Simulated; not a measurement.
# Run report: SiC, single-point calculation

- system: SiC (P4/mmm, 2 atoms in the cell)
- method: DFT PBE, scalar-relativistic, plane waves, PAW, spin-polarised

The structure was made by swapping elements on the sites of another compound; it need not be a known phase. It belongs to a series of runs on one base structure; here: CuAu (L1_0) type (P4/mmm, No. 123).

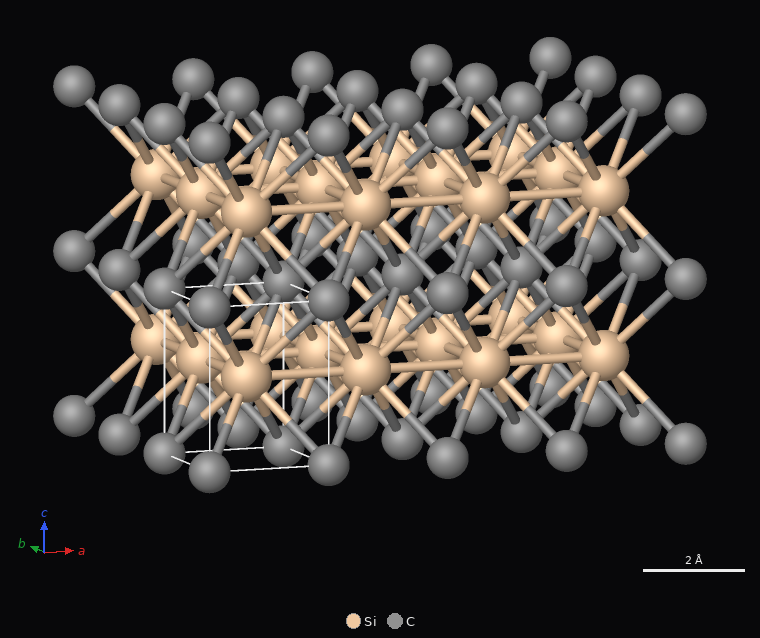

The structure as given in the input (ball-and-stick view of the cell of the calculation, repeated 4 × 3 × 2, seen slightly off an axis).

## Key numbers

```csv
quantity,value
outcome,converged
space group (tolerance 0.01 Å),P4/mmm (123)
electrons treated,8
free energy,−882.3523 eV
Fermi energy,10.924 eV
gap on the k-point mesh,none (metallic)
net moment of the cell,0.00 μB
integrated absolute moment,0.00 μB
pressure,−5.58 GPa
largest force (length of the vector),under 0.001 eV/Å
hardware,"1 thread of AMD EPYC (Zen 3), 192 GiB of memory available, shared host"
wall time,4.8 s
peak memory,0.31 GiB
```

## Remarks

Warnings of the run: some starting moments were not kept.

## Input
```yaml
crystal:
  lattice:
    - [2.5260084182, 0.0, 0.0]
    - [0.0, 2.5260084182, 0.0]
    - [0.0, 0.0, 3.3108753195]
  atoms:
    - { symbol: Si, position: [0.5, 0.5, 0.5] }
    - { symbol: C, position: [0.0, 0.0, 0.0], spin: 1.0 }
basis:
  ecutwfc: 420
kpoints:
  mp_grid: { grid: [8, 8, 6] }
hamiltonian:
  xc: pbe
scf:
  occupations: { method: gaussian, width: 0.1 }
  lower_state_search: "off"
output:
  forces: true
  stress: true
  eigenvalues: true
  populations: true
magnetization:
  spin_polarized: true
```

Run as:
```bash
dft run input.yaml --threads 1 --pin off --max-ram 2560MiB --backend cpu --events-out ev --progress --plain --runs-dir out
```

## Log
```
Engine: dft, x86_64-unknown-linux-gnu
Pseudopotentials: kind: paw
Pseudopotential: Si, paw, valence charge 4, recommended cutoff 420 eV (normal), Si.paw
Pseudopotential: C, paw, valence charge 4, recommended cutoff 420 eV (normal), C.paw
Functional definition: PBE
  parameter kappa = 0.804
  parameter beta = 0.06672455060314922
  exchange = pbe_x(kappa = kappa, mu = beta*pi^2/3)
  correlation = pbe_c(beta = beta)
Crystal: 2 atoms, lattice volume = 21.126 Å³
Basis set: ecut = 420 eV, 403 PW (Γ), exchange–correlation on 36×36×48 points (8 copies of the dense FFT grid, shifted against one another)
Bands: 9, of which v1, the nominal top of the filled ones, is band 4 counted from 1 (3 counted from 0)
Symmetry: 16 space group operations
Space group: P4/mmm (ITA 123), of the structure as read, at distance tolerance 2.8e-5 Å
Magnetic group: BNS 123.339 (UNI 999), of the structure as read, at distance tolerance 2.8e-5 Å
k-points: 60 of 384
Non-local potential: Si, projectors of the file, l = 0: 2, l = 1: 2, l = 2: 2
Non-local potential: C, projectors of the file, l = 0: 2, l = 1: 2, l = 2: 1
PAW form: soft (Blöchl's): semilocal exchange-correlation on the pseudo side does not see the compensation charge
PAW one-centre angular grid: Si, 110 points (default); XC on 64 Gauss nodes
PAW one-centre angular grid: C, 110 points (default); XC on 64 Gauss nodes
Initial density: superposition of atomic densities (chi_scale 0.1, normalization cell)
Starting moments: Σ|m| = 1 μB on 1 of 2 sites
Initial wavefunctions: pseudopotential atomic-orbital guess
Functional: x = pbe(κ = 0.804, μ = 0.2195149727645171), c = pbe(β = 0.06672455060314922)
SCF iter   1: F=—  HF=-882.368046 eV  |F-HF|=—  |Δ(HF+E_count)|=         —  Δρ=4.30e-2 (↑1.97e-2 ↓4.30e-2)  dr2=8.16e-1  dr2_m=9.99e-2  M=0.391 μB ∫|m|=0.397 μB  β_m=0.30  ethr=3.10e-3  ⟨swp⟩=5.0  Hψ=7542  notcnv=0
preconditioner: auto → none  [insulator: Δε(μ)=0.149 eV  Ē_g=12.642 eV  σ=0.100 eV  W_gap=0.66  n_scr=2 (ndim 8)  ℏωp=22.9 eV  f_vac=0.000  D(μ)=0.55/eV (n_scr^D=2)  ε∞_Penn≈4.3]
SCF iter   2: F=—  HF=-882.243898 eV  |F-HF|=—  |Δ(HF+E_count)|=   1.24e-1  Δρ=2.44e-2 (↑2.44e-2 ↓2.19e-2)  dr2=6.66e-2  dr2_m=8.57e-2  M=0.300 μB ∫|m|=0.303 μB  β_m=0.30  ethr=3.10e-3  ⟨swp⟩=2.1  Hψ=2549  notcnv=0  defer=91
SCF iter   3: F=—  HF=-882.273519 eV  |F-HF|=—  |Δ(HF+E_count)|=   2.96e-2  Δρ=1.85e-2 (↑1.85e-2 ↓1.75e-2)  dr2=2.54e-2  dr2_m=5.55e-2  M=0.259 μB ∫|m|=0.262 μB  β_m=0.30  ethr=8.33e-4  ⟨swp⟩=1.2  Hψ=1035  notcnv=0  defer=91
SCF iter   4: F=—  HF=-882.294541 eV  |F-HF|=—  |Δ(HF+E_count)|=   2.10e-2  Δρ=1.40e-2 (↑1.40e-2 ↓1.37e-2)  dr2=5.51e-4  dr2_m=3.72e-2  M=0.216 μB ∫|m|=0.219 μB  β_m=0.30  ethr=3.18e-4  ⟨swp⟩=2.9  Hψ=1862  notcnv=0  defer=91
SCF iter   5: F=—  HF=-882.312075 eV  |F-HF|=—  |Δ(HF+E_count)|=   1.75e-2  Δρ=1.18e-2 (↑1.18e-2 ↓1.16e-2)  dr2=5.02e-5  dr2_m=2.66e-2  M=0.174 μB ∫|m|=0.178 μB  β_m=0.30  ethr=6.88e-6  ⟨swp⟩=2.1  Hψ=1455  notcnv=0  defer=91
SCF iter   6: F=—  HF=-882.324400 eV  |F-HF|=—  |Δ(HF+E_count)|=   1.23e-2  Δρ=1.01e-2 (↑9.96e-3 ↓1.01e-2)  dr2=1.65e-5  dr2_m=1.94e-2  M=0.137 μB ∫|m|=0.142 μB  β_m=0.30  ethr=6.28e-7  ⟨swp⟩=2.1  Hψ=1595  notcnv=0  defer=91
SCF iter   7: F=—  HF=-882.333196 eV  |F-HF|=—  |Δ(HF+E_count)|=   8.80e-3  Δρ=8.57e-3 (↑8.57e-3 ↓8.46e-3)  dr2=7.34e-6  dr2_m=1.40e-2  M=0.106 μB ∫|m|=0.114 μB  β_m=0.30  ethr=2.06e-7  ⟨swp⟩=2.6  Hψ=1688  notcnv=0  defer=91
Mixer restart at iter 7: flushing history
spin-set hold released at iteration 7 (site moments contracting): the magnetisation degrees of freedom join the quasi-Newton model from the next iteration; the mixer history was flushed
SCF iter   8: F=—  HF=-882.339399 eV  |F-HF|=—  |Δ(HF+E_count)|=   6.20e-3  Δρ=7.20e-3 (↑7.12e-3 ↓7.20e-3)  dr2=5.76e-6  dr2_m=9.93e-3  M=0.083 μB ∫|m|=0.091 μB  β_m=0.41  ethr=9.18e-8  ⟨swp⟩=3.0  Hψ=1774  notcnv=0  defer=91
SCF iter   9: F=—  HF=-882.351485 eV  |F-HF|=—  |Δ(HF+E_count)|=   1.21e-2  Δρ=2.76e-3 (↑2.76e-3 ↓1.54e-3)  dr2=8.17e-4  dr2_m=8.63e-4  M=0.021 μB ∫|m|=0.027 μB  β_m=0.44  ethr=7.20e-8  ⟨swp⟩=3.1  Hψ=2006  notcnv=0  defer=91
SCF iter  10: F=—  HF=-882.352114 eV  |F-HF|=—  |Δ(HF+E_count)|=   6.29e-4  Δρ=8.70e-4 (↑6.86e-4 ↓8.70e-4)  dr2=5.23e-5  dr2_m=1.13e-4  M=-0.009 μB ∫|m|=0.009 μB  β_m=0.69  ethr=7.20e-8  ⟨swp⟩=3.0  Hψ=2007  notcnv=0  defer=91
SCF iter  11: F=—  HF=-882.352302 eV  |F-HF|=—  |Δ(HF+E_count)|=   1.88e-4  Δρ=1.83e-4 (↑1.83e-4 ↓1.69e-4)  dr2=4.91e-7  dr2_m=5.88e-6  M=-0.000 μB ∫|m|=0.002 μB  β_m=0.85  ethr=7.20e-8  ⟨swp⟩=2.2  Hψ=1556  notcnv=0  defer=91
SCF iter  12: F=—  HF=-882.352316 eV  |F-HF|=—  |Δ(HF+E_count)|=   1.43e-5  Δρ=3.77e-5 (↑2.35e-5 ↓3.77e-5)  dr2=2.63e-7  dr2_m=1.35e-7  M=-0.000 μB ∫|m|=0.000 μB  β_m=0.79  ethr=6.14e-9  ⟨swp⟩=2.9  Hψ=1789  notcnv=0  defer=91
iter 13 did not close the SCF: its close was put off for a magnetic moment that had not settled (scf_convergence_deferred on its scf_iter line)
SCF iter  13: F=-882.352317 eV  HF=-882.352317 eV  |F-HF|=3.08e-8  |Δ(HF+E_count)|=   2.53e-7  Δρ=1.15e-5 (↑8.77e-6 ↓1.15e-5)  dr2=5.94e-9  dr2_m=1.86e-8  M=-0.000 μB ∫|m|=0.000 μB  β_m=0.89  ethr=1.25e-9  ⟨swp⟩=5.1  Hψ=4820  notcnv=0
iter 14 did not close the SCF: its close was put off for a magnetic moment that had not settled (scf_convergence_deferred on its scf_iter line)
SCF iter  14: F=-882.352317 eV  HF=-882.352317 eV  |F-HF|=1.48e-9  |Δ(HF+E_count)|=   4.30e-8  Δρ=2.86e-6 (↑2.09e-6 ↓2.86e-6)  dr2=3.74e-10  dr2_m=1.15e-9  M=0.000 μB ∫|m|=0.000 μB  β_m=0.95  ethr=7.43e-11  ⟨swp⟩=1.6  Hψ=3168  notcnv=0
iter 15 did not close the SCF: its close was put off for a magnetic moment that had not settled (scf_convergence_deferred on its scf_iter line)
SCF iter  15: F=-882.352317 eV  HF=-882.352317 eV  |F-HF|=1.06e-10  |Δ(HF+E_count)|=   2.36e-9  Δρ=7.98e-7 (↑6.75e-7 ↓7.98e-7)  dr2=4.59e-11  dr2_m=9.84e-11  M=0.000 μB ∫|m|=0.000 μB  β_m=0.97  ethr=4.67e-12  ⟨swp⟩=1.0  Hψ=3044  notcnv=0
SCF iter  16: F=-882.352317 eV  HF=-882.352317 eV  |F-HF|=3.87e-12  |Δ(HF+E_count)|=  1.85e-10  Δρ=1.85e-7 (↑1.71e-7 ↓1.85e-7)  dr2=3.29e-12  dr2_m=5.54e-12  M=-0.000 μB ∫|m|=0.000 μB  ethr=1.00e-12  ⟨swp⟩=1.0  Hψ=3026  notcnv=0
WARN: the starting moments were not kept: the SCF closed with an absolute magnetisation of 1.8e-6 μB, where they sum to 1 μB in size (1 site). That is at most 0.1 of that sum. Measured as dr2_m measures the in/out step, that magnetisation stands 1.5e-12 eV from none, at or under the dr2_threshold of 1.0e-7 eV: it is no larger than a step whose dr2_m would equal this threshold. The system may hold no moment; this SCF shows only that its start led to no more than that. To try another start: raise the starting moments (crystal.atoms[].spin, magnetization.per_species, magnetization.initial_magnetization, or on a non-collinear deck that types none of these the spinor_matrix: blocks that start its atoms; where the total moment is fixed, keep their sum and leave initial_magnetization as it is; typed ones take the place of any that the run laid by itself, positive ones on a crystal's lanthanoids without a Hubbard term where scf.initial_density.shell_occupations: [] is typed) or, if the notice of its spin-set hold's release reads "site moments contracting" or "site moments show no strong build", lengthen the hold (scf.mixing.spin_hold: { on: { confirm: 4 } }). Each may lead to a state that holds a moment. A second SCF, from the converged charge density, with the starting moments and any scf.initial_density.shell_occupations laid on it anew, would have followed, and was not run: the deck does not ask for one (magnetization.retry_lost_moments is false, the default). To let it run, set magnetization.retry_lost_moments: true and run the deck again, where that key's refused combinations let it; where memory then withholds it, that run's warning says so.
SCF 1 converged in 16 iterations: F = -882.352317 eV  dr2 = 3.29e-12
  greatest PAW one-centre occupation: 0.733 electrons in one spin orbital (limit 2), on the C atom at site 1 (counted from 0), in its partial waves of l = 0
```

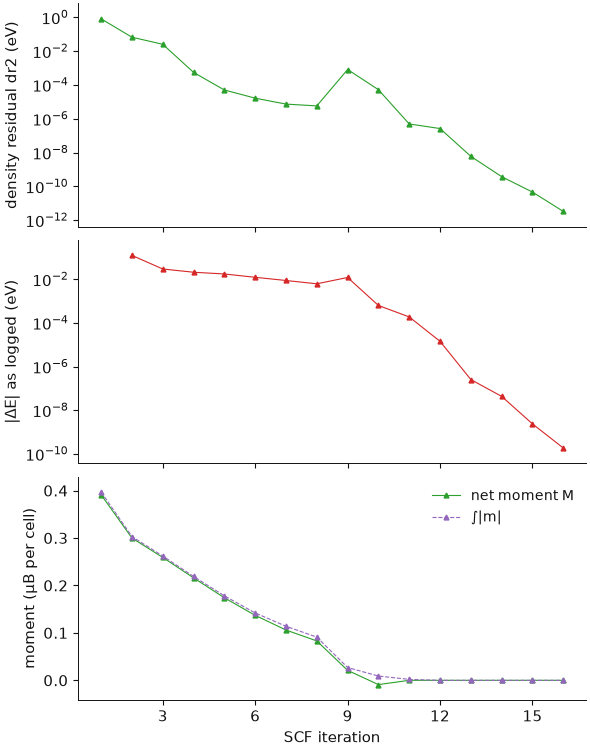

Convergence of the self-consistent field: density residual dr2, size of the energy change and magnetic moment against the SCF iteration. The residual comes down, with one marked jump up, by a factor of about 150, at step 9. The net moment goes from 0.4 to 0.0 μB per cell, and ∫|m| falls to zero.

```
SCF converged after 16 iterations
Magnetization: -0.0000 μB (4.0000 up, 4.0000 down)
Absolute magnetization: 0.0000 μB (∫|ρ↑−ρ↓|, with the PAW one-centre terms)
Spin contamination: 0.0000 ħ² per cell (⟨S²⟩ above its minimum at these occupations)
Per-site moments (μB) at R_I (Å): [(4.3081338557928905e-8, 1.0045737012917555), (-5.252585128780862e-7, 1.0045737012917555)]
Free energy (F): -882.352317 eV
Harris-Foulkes:  -882.352317 eV  (|F-HF|=3.87e-12)
Internal energy: -882.347884 eV  (E = F + TS)
E sigma→0 (E₀):  -882.350100 eV
Entropy (-TS):   -0.004433 eV (-2.217 meV/atom)
Fermi energy:    10.923619 eV
--- Per-component energies (eV) ---
  E_band       = 36.037666
  E_kinetic    = 120.858653
  E_local      = -55.666347  (includes V_loc(G=0)·N_el)
  E_nonlocal   = 53.043985
  E_hartree    = 14.682728
  E_xc         = -102.453858
  E_vxc        = -105.260697  (∫ρ·V_xc dr)
  E_paw        = -609.544133  (= ΣΔE_a)
  E_vpaw       = -6.303382  (= ΣTr[D̂ρ^β])
  E_aug_tail   = 0.000009  (compensation charges beyond the density's cutoff)
  E_ewald      = -303.268921
  E_smearing   = -0.004433  (= −TS)
  E_closure    = 0.000000  (closes the sum)
  Σ components = -882.352317   (vs F -882.352317, Δ=0.00e0)
--- Forces (eV/Å), atoms counted from 1 ---
  atom   1  Si     0.00000000     0.00000000     0.00000000
  atom   2  C     -0.00000000     0.00000000     0.00000000
  max |Σ_I F_I| component: 1.17e-31 eV/Å
--- Stress (GPa, compression-positive) ---
        6.853373       0.000000       0.000000
        0.000000       6.853373       0.000000
        0.000000       0.000000     -30.443128
  P = ⅓ Tr σ = -5.5788 GPa (-55.788 kbar)
--- Band table (eV; the first three rows and the last of 120) ---
  k-point 0 ↑: bands = ["-5.4300", "5.8793", "6.9949", "12.0791", "12.0791", "17.6293", "18.3857", "20.5718", "22.1612"]
  k-point 1 ↑: bands = ["-5.0905", "2.9570", "10.1889", "12.2422", "12.2422", "17.8760", "18.6599", "20.3598", "21.2695"]
  k-point 2 ↑: bands = ["-4.0867", "0.0589", "12.6183", "12.6183", "13.5863", "18.1998", "18.4795", "19.8338", "19.8338"]
  k-point 59 ↓: bands = ["3.8754", "7.0164", "7.0164", "7.7826", "8.7205", "8.7205", "10.7981", "11.6900", "23.0205"]
--- Löwdin populations: 2 sites ---
  site symbol       q [e]    m [muB]
     0     Si      3.3542     0.0000
     1      C      4.5134    -0.0000
  spilling = 0.016551 (of n_electrons = 8.000000)
```

## File populations.tsv
```
# site	symbol	l	j	q_up	q_dn
# orbitals = lowdin
# n_electrons = 8.000000
# spilling = 0.016551
0	Si	0_3S	-	0.653837	0.653836
0	Si	1_3P	-	1.023271	1.023271
1	C	0_2S	-	0.835643	0.835643
1	C	1_2P	-	1.421045	1.421045
```

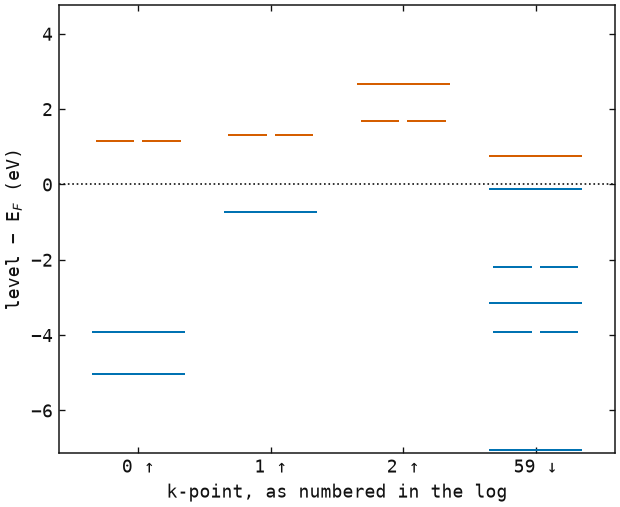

Kohn–Sham levels near the Fermi level (dotted) at the few k-points that the log prints; levels within 0.02 eV of each other stand side by side. The system is metallic on the full mesh.
